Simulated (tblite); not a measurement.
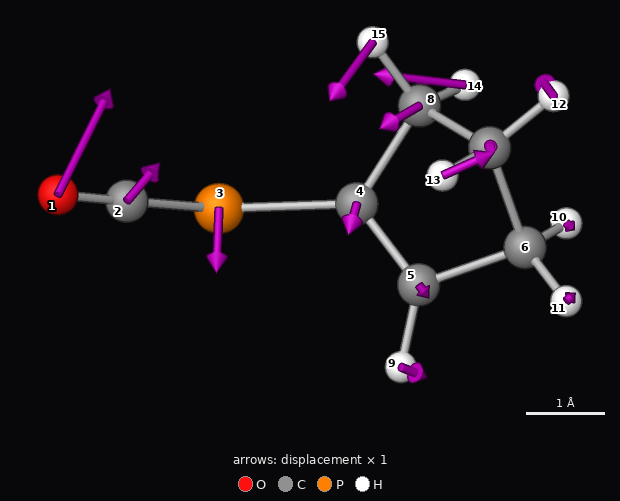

This is a relaxation of C6H7OP. The starting structure is drawn; purple arrows show the displacements, at their true length. The two geometries are superimposed by the best rigid fit.

A ball-and-stick model, seen face on.

Method: tblite 0.8.0, GFN2-xTB geometry optimisation, gas phase. 

Atoms of which element are displaced furthest, and by how much?

Oxygen: up to 1.84 Å, against 1.34 Å for hydrogen.

What did the optimiser do to the structure, and how much energy did it gain?

The energy falls by 22.7 kcal/mol in 114 geometry steps. The O atom moves most after the best rigid fit: 1.84 Å. Largest moves by element: O 1.84 Å, H 1.34 Å, P 0.94 Å, C 0.80 Å. Among the contacts that change: C–P 1.859 → 1.813 Å, C–O 1.201 → 1.163 Å, C–C 1.511 → 1.496 Å, C–H 1.085 → 1.076 Å. Among the angles between lasting bonds that change: C–P–C 118.7° → 97.3°, C–C–C 97.1° → 105.6°, H–C–H 115.9° → 107.6°. Groups turn about C–P by about 85°, C–C by about 35°, C–C by about 35°.
